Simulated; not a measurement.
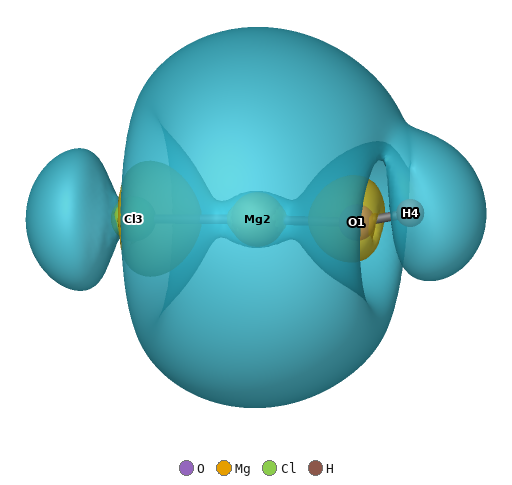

*ClHMgO (SMILES [OH][Mg][Cl]). The LUMO at ±0.04 Å⁻³ᐟ² (yellow and cyan are the two phases), seen from one side.*

Geometry: PBE0-D4/def2-TZVP.

Level of theory: RKS PBE0-D4/def2-TZVPP.

What is the character of this orbital?

Answer. Its weight (Hirshfeld) is mainly on Mg2 (about 75 %), Cl3 (about 15 %) and O1 (about 5 %). Its energy is −1.39 eV.

Timing: the PBE0-D4/def2-TZVPP single point behind this (4 atoms in its input) took 0.65 s (wall time) on 4 threads of Arm Neoverse V1. The host was shared with other jobs. The program was a development build.
